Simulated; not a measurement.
# VInS3 in P4/mbm, a phase reached by a soft mode: a soft mode frozen in, part 2 of 3

Which phase does VInS3 in P4/mbm, a phase reached by a soft mode fall into along its unstable mode, and how much energy does it gain?

DFT PBEsol, scalar-relativistic, plane waves, PAW; PAW set soft_1.

So far. Step 4 (The mode frozen in, largest atomic shift 0.14 Å): The run ends at a pressure of 1.64 GPa, with forces up to 0.16 eV/Å. Step 5 (Energy along the mode, all amplitudes (two of the runs …): The lowest of the steps tried is at 0.14 Å, 3.45 meV/atom below the parent; the bottom of the well need not coincide with a step.

The structure was built from a prototype and need not be the compound's stable phase.

### 6. Relaxing from the distorted cell

Starting from the lowest point found, all atoms and the cell are let go, so that strain and other modes of the same symmetry can join in.

input.yaml

```yaml
crystal:
  lattice:
    - [5.9955298669, 0.0, 0.0]
    - [0.0, 5.9955298669, 0.0]
    - [0.0, 0.0, 4.991271198]
  atoms:
    - { symbol: In, position: [0.5, 0.0, 0.0] }
    - { symbol: In, position: [0.0, 0.5, 0.0] }
    - { symbol: V, position: [0.0, 0.0, 0.5280489668] }
    - { symbol: V, position: [0.5, 0.5, 0.4719510332] }
    - { symbol: S, position: [0.1586830546, 0.6586830546, 0.5] }
    - { symbol: S, position: [0.8413169454, 0.3413169454, 0.5] }
    - { symbol: S, position: [0.3413169454, 0.1586830546, 0.5] }
    - { symbol: S, position: [0.6586830546, 0.8413169454, 0.5] }
    - { symbol: S, position: [0.0, 0.0, -0.0196389348] }
    - { symbol: S, position: [0.5, 0.5, 0.0196389348] }
kpoints:
  mp_grid: { grid: [6, 6, 8] }
hamiltonian:
  xc: pbesol
  pseudopotentials: { kind: paw, paw: { folder: soft_1 }, xc_functional: pbe }
scf:
  occupations: { method: methfessel_paxton, width: 0.2 }
output:
  forces: true
  stress: true
  eigenvalues: true
relax:
  adjacent_minimum: "off"
  f_tol: 0.002
  max_steps: 120
  cell: { stress_tol: 0.03 }
```

Launch:

```bash
> dft run input.yaml --threads 4 --pin off --max-ram 16384MiB --backend cpu --events-out ev --progress --plain --runs-dir out
```

Numbers of over 12 decimals in the logs are rounded to 6 here.

Output:

```text
[...]
Crystal: 10 atoms, lattice volume = 179.418 Å³
Basis set: ecut = 420 eV, 3477 PW (Γ), exchange–correlation on 90×90×72 points (8 copies of the dense FFT grid, shifted against one another)
Bands: 54, of which v1, the nominal top of the filled ones, is band 44 counted from 1 (43 counted from 0)
Symmetry: 8 space group operations
[...]
k-points: 50 of 288 (time reversal used)
[...]
SCF iter   1: F=—  HF=-22141.433920 eV  |F-HF|=—  |Δ(HF+E_count)|=         —  Δρ=1.41e-1  dr2=6.50e1  ethr=3.10e-3  ⟨swp⟩=7.3  Hψ=11321  notcnv=0
[...]
SCF iter   9: F=-22136.446302 eV  HF=-22136.446302 eV  |F-HF|=3.89e-8  |Δ(HF+E_count)|=   7.13e-8  S|Δr|=    0.00e0  Δρ=5.91e-6  dr2=7.61e-8  ethr=1.14e-10  ⟨swp⟩=12.4  Hψ=13884  notcnv=0
SCF 1 converged in 9 iterations: F = -22136.446302 eV  dr2 = 7.61e-8
[...]
relax step   1: F+E_penalty+E_count = -22136.44630185 eV  Δ(F+E_penalty+E_count) = +0.000e0 eV  max|allowed force component| = 1.611e-1 eV/Å  Δτ_max = 0.0000 Å  P = +1.639 GPa  Ω = 179.418 Å³  (9 SCF iters, dr2 threshold 1.00e-7 eV, accepted)
Crystal: 10 atoms, lattice volume = 183.240 Å³
Basis set: ecut = 420 eV, 3573 PW (Γ), exchange–correlation on 90×90×72 points (8 copies of the dense FFT grid, shifted against one another)
[...]
iter 1 solved again at ethr=1.70e-4 eV; its pass at ethr=3.10e-3 eV (dr2=1.50e-1 eV) is discarded
[...]
SCF iter   7: F=-22136.492662 eV  HF=-22136.492662 eV  |F-HF|=1.04e-7  |Δ(HF+E_count)|=   1.69e-7  S|Δr|=    0.00e0  Δρ=7.05e-6  dr2=1.59e-7  ethr=1.14e-9  ⟨swp⟩=7.2  Hψ=10776  notcnv=0
SCF 2 converged in 7 iterations: F = -22136.492662 eV  dr2 = 1.59e-7
relax step   2: F+E_penalty+E_count = -22136.49266198 eV  Δ(F+E_penalty+E_count) = -4.636e-2 eV  max|allowed force component| = 2.175e-1 eV/Å  Δτ_max = 0.0278 Å  P = -0.037 GPa  Ω = 183.240 Å³  energy of the carried Pulay correction = -1.506e-3 eV  (7 SCF iters, dr2 threshold 1.00e-6 eV, accepted)
Crystal: 10 atoms, lattice volume = 186.440 Å³
Basis set: ecut = 420 eV, 3621 PW (Γ), exchange–correlation on 90×90×72 points (8 copies of the dense FFT grid, shifted against one another)
[...]
SCF iter   6: F=-22136.536036 eV  HF=-22136.536036 eV  |F-HF|=3.00e-7  |Δ(HF+E_count)|=   1.02e-6  S|Δr|=    0.00e0  Δρ=1.52e-5  dr2=7.68e-7  ethr=1.14e-9  ⟨swp⟩=7.9  Hψ=12450  notcnv=0
SCF 3 converged in 6 iterations: F = -22136.536036 eV  dr2 = 7.68e-7
relax step   3: F+E_penalty+E_count = -22136.53603616 eV  Δ(F+E_penalty+E_count) = -4.337e-2 eV  max|allowed force component| = 4.183e-1 eV/Å  Δτ_max = 0.0333 Å  P = -0.717 GPa  Ω = 186.440 Å³  energy of the carried Pulay correction = -2.743e-3 eV  (6 SCF iters, dr2 threshold 1.00e-6 eV, accepted)
[... from here on, the SCF cycles and remarks between the steps are left out ...]
relax step   4: F+E_penalty+E_count = -22136.66730008 eV  Δ(F+E_penalty+E_count) = -1.313e-1 eV  max|allowed force component| = 5.634e-1 eV/Å  Δτ_max = 0.0783 Å  P = -0.533 GPa  Ω = 191.423 Å³  energy of the carried Pulay correction = -4.627e-3 eV  (7 SCF iters, dr2 threshold 1.00e-6 eV, accepted)
relax step   5: F+E_penalty+E_count = -22136.76749972 eV  Δ(F+E_penalty+E_count) = -1.002e-1 eV  max|allowed force component| = 1.599e-1 eV/Å  Δτ_max = 0.0820 Å  P = +0.009 GPa  Ω = 196.642 Å³  energy of the carried Pulay correction = -6.547e-3 eV  (6 SCF iters, dr2 threshold 1.00e-6 eV, accepted)
relax step   6: F+E_penalty+E_count = -22136.65772135 eV  Δ(F+E_penalty+E_count) = +1.098e-1 eV  max|allowed force component| = 7.523e-1 eV/Å  Δτ_max = 0.1709 Å  P = +0.225 GPa  Ω = 202.144 Å³  energy of the carried Pulay correction = -8.514e-3 eV  (7 SCF iters, dr2 threshold 1.00e-6 eV, rejected (line search))
relax step   7: F+E_penalty+E_count = -22136.77209690 eV  Δ(F+E_penalty+E_count) = -4.597e-3 eV  max|allowed force component| = 5.833e-2 eV/Å  Δτ_max = 0.0447 Å  P = -0.100 GPa  Ω = 199.774 Å³  energy of the carried Pulay correction = -7.673e-3 eV  (11 SCF iters, accepted)
relax step   8: F+E_penalty+E_count = -22136.77519042 eV  Δ(F+E_penalty+E_count) = -3.094e-3 eV  max|allowed force component| = 1.828e-2 eV/Å  Δτ_max = 0.0117 Å  P = -0.065 GPa  Ω = 198.905 Å³  energy of the carried Pulay correction = -7.362e-3 eV  (5 SCF iters, dr2 threshold 2.14e-7 eV, accepted)
relax step   9: F+E_penalty+E_count = -22136.77535761 eV  Δ(F+E_penalty+E_count) = -1.672e-4 eV  max|allowed force component| = 8.367e-3 eV/Å  Δτ_max = 0.0026 Å  P = +0.013 GPa  Ω = 198.677 Å³  energy of the carried Pulay correction = -7.281e-3 eV  (6 SCF iters, dr2 threshold 2.09e-8 eV, accepted)
relax step  10: F+E_penalty+E_count = -22136.77533540 eV  Δ(F+E_penalty+E_count) = +2.220e-5 eV  max|allowed force component| = 7.041e-3 eV/Å  Δτ_max = 0.0012 Å  P = +0.009 GPa  Ω = 198.761 Å³  energy of the carried Pulay correction = -7.311e-3 eV  (6 SCF iters, dr2 threshold 4.38e-9 eV, accepted)
relax step  11: F+E_penalty+E_count = -22136.77533912 eV  Δ(F+E_penalty+E_count) = -3.716e-6 eV  max|allowed force component| = 8.616e-5 eV/Å  Δτ_max = 0.0004 Å  P = +0.000 GPa  Ω = 198.761 Å³  energy of the carried Pulay correction = -7.311e-3 eV  (5 SCF iters, dr2 threshold 3.10e-9 eV, accepted)
relax step  12: F+E_penalty+E_count = -22136.80253869 eV  Δ(F+E_penalty+E_count) = -2.720e-2 eV  max|allowed force component| = 3.015e-3 eV/Å  Δτ_max = 0.0000 Å  P = +0.175 GPa  Ω = 198.761 Å³  stress off target by 4.60e-1 GPa  SCF on the basis re-selected at this cell (its energy is not comparable with the rows above)  (8 SCF iters)
relax step  13: F+E_penalty+E_count = -22136.80562493 eV  Δ(F+E_penalty+E_count) = -3.086e-3 eV  max|allowed force component| = 8.294e-3 eV/Å  Δτ_max = 0.0139 Å  P = +0.047 GPa  Ω = 200.235 Å³  energy of the carried Pulay correction = -4.833e-4 eV  (6 SCF iters, dr2 threshold 5.29e-7 eV, accepted)
relax step  14: F+E_penalty+E_count = -22136.80597759 eV  Δ(F+E_penalty+E_count) = -3.527e-4 eV  max|allowed force component| = 5.764e-3 eV/Å  Δτ_max = 0.0068 Å  P = +0.019 GPa  Ω = 200.941 Å³  energy of the carried Pulay correction = -7.166e-4 eV  (6 SCF iters, dr2 threshold 8.45e-8 eV, accepted)
relax step  15: F+E_penalty+E_count = -22136.80595002 eV  Δ(F+E_penalty+E_count) = +2.756e-5 eV  max|allowed force component| = 1.710e-3 eV/Å  Δτ_max = 0.0011 Å  P = -0.005 GPa  Ω = 201.031 Å³  energy of the carried Pulay correction = -7.499e-4 eV  (5 SCF iters, dr2 threshold 2.08e-9 eV, accepted)
[...]
SCF iter   1: F=—  HF=-22136.806246 eV  |F-HF|=—  |Δ(HF+E_count)|=         —  Δρ=1.66e-4  dr2=1.26e-6  ethr=9.01e-7  ⟨swp⟩=4.1  Hψ=19056  notcnv=0
eigensolver tolerance schedule: the retry pair's looser diagonalisation over-reported the residual by 628.52 of it (diagonalisation noise at 0.22 of the residual, at the tolerance the schedule requests for it); recorded, not acted on — ethr = c·dr2/N_el stays at c = 1.0e-1
[...]
SCF iter   2: F=—  HF=-22136.806663 eV  |F-HF|=—  |Δ(HF+E_count)|=   4.17e-4  S|Δr|=    0.00e0  Δρ=8.39e-5  dr2=3.30e-7  ethr=1.43e-9  ⟨swp⟩=3.0  Hψ=4934  notcnv=0
[...]
SCF iter   6: F=-22136.806732 eV  HF=-22136.806732 eV  |F-HF|=3.64e-12  |Δ(HF+E_count)|=  7.28e-12  S|Δr|=    0.00e0  Δρ=4.37e-8  dr2=9.23e-12  ethr=1.00e-12  ⟨swp⟩=6.0  Hψ=9866  notcnv=0
SCF 16 converged in 6 iterations: F = -22136.806732 eV  dr2 = 9.23e-12
relax step  16: F+E_penalty+E_count = -22136.80673250 eV  Δ(F+E_penalty+E_count) = -7.825e-4 eV  max|allowed force component| = 1.621e-3 eV/Å  Δτ_max = 0.0000 Å  P = -0.008 GPa  Ω = 201.031 Å³  stress off target by 1.31e-2 GPa  SCF on the basis re-selected at this cell (its energy is not comparable with the rows above)  (6 SCF iters)
[...]
SCF converged after 6 iterations
[...]
Free energy (F): -22136.806732 eV
[...]
Internal energy: -22136.820116 eV  (E = F + TS)
E sigma→0 (E₀):  -22136.810078 eV
Entropy (-TS):   0.013383 eV (1.338 meV/atom)
Fermi energy:    8.449512 eV
Step filling:    the computed levels leave a gap of 0.0129 eV = 0.1 smearing widths at the electron count; against every level under it full and every level over it empty, smearing changes F+E_penalty+E_count by +4.066 meV and its σ→0 estimate by +0.720 meV
[...]
--- Forces (eV/Å), atoms counted from 1 ---
  atom   1  In     0.00000000    -0.00000000    -0.00000000
  atom   2  In     0.00000000     0.00000000    -0.00000000
  atom   3  V      0.00000000    -0.00000000     0.00034657
  atom   4  V     -0.00000000     0.00000000    -0.00034657
  atom   5  S      0.00001831     0.00001831     0.00000000
  atom   6  S     -0.00001831    -0.00001831    -0.00000000
  atom   7  S     -0.00001831     0.00001831     0.00000000
  atom   8  S      0.00001831    -0.00001831     0.00000000
  atom   9  S     -0.00000000    -0.00000000     0.00162145
  atom  10  S     -0.00000000     0.00000000    -0.00162145
  max |Σ_I F_I| component: 4.94e-17 eV/Å
--- Stress (GPa, compression-positive) ---
       -0.013114      -0.000000       0.000000
       -0.000000      -0.013114      -0.000000
        0.000000      -0.000000       0.003006
  P = ⅓ Tr σ = -0.0077 GPa (-0.077 kbar)
--- Band table (eV; the first three rows and the last of 50) ---
  k-point 0: bands = [... 40 lower, 6.6048, 6.6048, 8.2457, 8.3404, 8.3404, 8.5683, 8.8578, 9.5086, ... 6 higher]
  k-point 1: bands = [... 40 lower, 6.5262, 6.7647, 8.2538, 8.3311, 8.4533, 8.5680, 9.0309, 9.4305, ... 6 higher]
  k-point 2: bands = [... 40 lower, 6.9546, 6.9777, 8.2917, 8.4211, 8.5671, 8.6178, 9.3530, 9.4424, ... 6 higher]
  k-point 49: bands = [... 40 lower, 6.7733, 6.7733, 8.3293, 8.3293, 9.0828, 9.0828, 9.5655, 9.5655, ... 6 higher]
--- Relaxed structure (14 steps of the walk, 13 accepted, 2 SCFs on fresh bases) ---
  F+E_penalty+E_count = -22136.80673250 eV   max|allowed force component| = 1.621e-3 eV/Å   (the final SCF, on the basis selected at the relaxed cell)
  cell:  # Å, volume = 201.0311 Å³
    - [5.857856, 0.0, 0.0]
    - [0.0, 5.857856, 0]
    - [0.0, 0, 5.858491]
  atoms:
    - { symbol: In, position: [0.5, 0, -6.820696945837413e-19] }
    - { symbol: In, position: [0, 0.5, -6.820696945837412e-19] }
    - { symbol: V, position: [0, 0, 0.568082] }
    - { symbol: V, position: [0.5, 0.5, 0.431918] }
    - { symbol: S, position: [0.152273, 0.652273, 0.500000] }
    - { symbol: S, position: [0.847727, 0.347727, 0.500000] }
    - { symbol: S, position: [0.347727, 0.152273, 0.500000] }
    - { symbol: S, position: [0.652273, 0.847727, 0.500000] }
    - { symbol: S, position: [0, 0, -0.063022] }
    - { symbol: S, position: [0.5, 0.5, 0.063022] }
```

It took 4 min on 4 threads of Arm Neoverse V1, shared host; peak memory 0.78 GiB.

Relaxation path:

```
step  energy less that of the first step (eV)  largest force component (eV/Å)  pressure (GPa)  volume (Å³)
   1                                   0.0000                          0.1611            1.64       179.42
   2                                  -0.0464                          0.2175           -0.04       183.24
   3                                  -0.0897                          0.4183           -0.72       186.44
   4                                  -0.2210                          0.5634           -0.53       191.42
   5                                  -0.3212                          0.1599            0.01       196.64
   6                                  -0.2114                          0.7523            0.22       202.14
   7                                  -0.3258                          0.0583           -0.10       199.77
   8                                  -0.3289                          0.0183           -0.07       198.90
   9                                  -0.3291                          0.0084            0.01       198.68
  10                                  -0.3290                          0.0070            0.01       198.76
  11                                  -0.3290                          0.0001            0.00       198.76
 12*                                  -0.3562                          0.0030            0.18       198.76
  13                                  -0.3593                          0.0083            0.05       200.23
  14                                  -0.3597                          0.0058            0.02       200.94
  15                                  -0.3596                          0.0017           -0.01       201.03
 16*                                  -0.3604                          0.0016           -0.01       201.03
```

Relaxation steps marked * repeat the geometry before them on a plane-wave basis chosen anew for their cell, so energy and pressure can jump there. Relaxation step 6 was tried and not accepted.

Forces are held to the 8 operations that the run works with; a distortion that breaks them can't arise in this run.

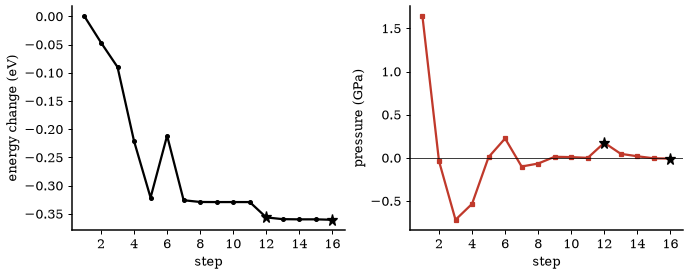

Energy and pressure along the relaxation. Stars mark steps on a basis chosen anew.

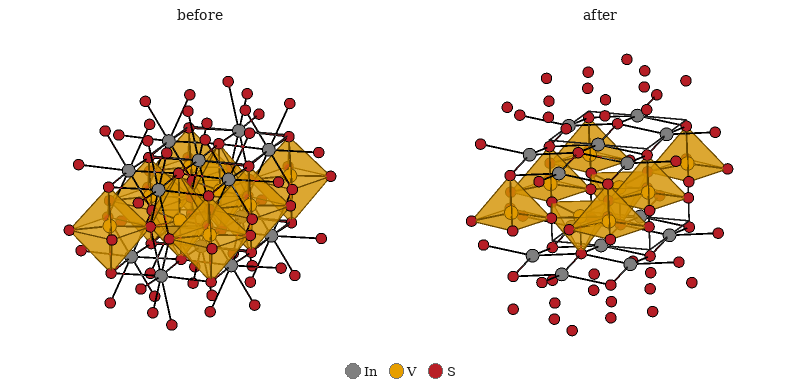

The structure before and after the relaxation, drawn at the same scale. Bonds to atoms that aren't drawn are left out.

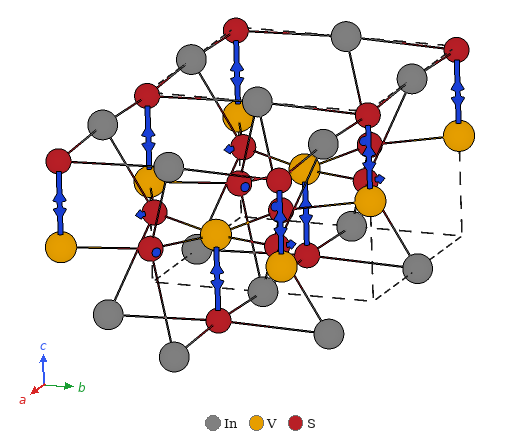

Displacements in the relaxation, exaggerated, measured against the changing cell; the longest in the cell stands for 0.25 Å. 2×1×1 cells are drawn. Some periodic images of atoms are drawn too.

```
     cell as run  before  after   change
           a (Å)   5.996  5.858   -2.3 %
           b (Å)   5.996  5.858   -2.3 %
           c (Å)   4.991  5.858  +17.4 %
volume (Å³/atom)   17.94  20.10  +12.0 %
```

The atoms that moved most (Å, as changes of fractional coordinates times the final cell):

```
atom      dx      dy      dz  length
 S10   0.000   0.000   0.254   0.254
  S9   0.000   0.000  -0.254   0.254
  V3   0.000   0.000   0.235   0.235
  V4   0.000   0.000  -0.235   0.235
  S6   0.038   0.038   0.000   0.053
  S7   0.038  -0.038   0.000   0.053
  S8  -0.038   0.038   0.000   0.053
  S5  -0.038  -0.038   0.000   0.053
```

This step gave:

```
pressure        : -0.007741 GPa
volume per atom : 20.10 Å³
```

The distorted start has space group P42_12; the relaxation ends in P42_12.

### 7. The new phase in its own primitive cell

The relaxed structure is symmetrised, reduced to its primitive cell and relaxed tightly, as its phonons need.

input.yaml, the sections that differ from step 6:

```yaml
crystal:
  lattice:
    - [5.8578562107, 0.0, 0.0]
    - [0.0, 5.8578562107, 0.0]
    - [0.0, 0.0, 5.8584907142]
  atoms:
    - { symbol: In, position: [0.5, 0.5, 0.0] }
    - { symbol: In, position: [0.0, 0.0, 0.0] }
    - { symbol: V, position: [0.0, 0.5, 0.5680817361] }
    - { symbol: V, position: [0.5, 0.0, 0.4319182639] }
    - { symbol: S, position: [0.1522734869, 0.1522734869, 0.5] }
    - { symbol: S, position: [0.8477265131, 0.8477265131, 0.5] }
    - { symbol: S, position: [0.3477265131, 0.6522734869, 0.5] }
    - { symbol: S, position: [0.6522734869, 0.3477265131, 0.5] }
    - { symbol: S, position: [0.0, 0.5, 0.936978208] }
    - { symbol: S, position: [0.5, 0.0, 0.063021792] }
kpoints:
  mp_grid: { grid: [6, 6, 6] }
relax:
  adjacent_minimum: "off"
  f_tol: 0.001
  max_steps: 60
  cell: { stress_tol: 0.01 }
# hamiltonian, scf, output: as in step 6
```

Output:

```text
[...]
Crystal: 10 atoms, lattice volume = 201.031 Å³
Basis set: ecut = 420 eV, 3887 PW (Γ), exchange–correlation on 80×80×80 points (8 copies of the dense FFT grid, shifted against one another)
Bands: 54, of which v1, the nominal top of the filled ones, is band 44 counted from 1 (43 counted from 0)
Symmetry: 8 space group operations
[...]
k-points: 40 of 216 (time reversal used)
[...]
- { symbol: In, position: [0, 0, 0.0] }
    - { symbol: V, position: [0, 0.5, 0.568140] }
    - { symbol: V, position: [0.5, 0, 0.431860] }
    - { symbol: S, position: [0.152269, 0.152269, 0.500000] }
    - { symbol: S, position: [0.847731, 0.847731, 0.500000] }
    - { symbol: S, position: [0.347731, 0.652269, 0.500000] }
    - { symbol: S, position: [0.652269, 0.347731, 0.500000] }
    - { symbol: S, position: [0, 0.5, 0.937034] }
    - { symbol: S, position: [0.5, 0, 0.062966] }
[key lines of the parts left out:]
SCF converged after 6 iterations
Free energy (F): -22136.806676 eV
Fermi energy:    8.453565 eV
P = ⅓ Tr σ = 0.0006 GPa (0.006 kbar)
```

Elapsed: 50 s, on 4 threads; peak memory 0.73 GiB.

Little changed from the start: no atom moved by 0.005 Å and no cell edge by 0.1 %.

This step gave:

```
pressure : 5.79e-4 GPa
```

The largest force component left is 0.34 meV/Å and the pressure is 0.001 GPa, within the tolerances set. The cell now holds 20.10 Å³/atom.

[end of part 2 of 3]

[Logs are printed without paths, hosts, clocks, repeated set-up lines and the standing remarks that a program may print on its own settings, such as how far it seeks lower states.]

[Hosts, paths, dates, database ids (printed as entryN), source tags and the programs' standing remarks are cut or masked in the printed files.]
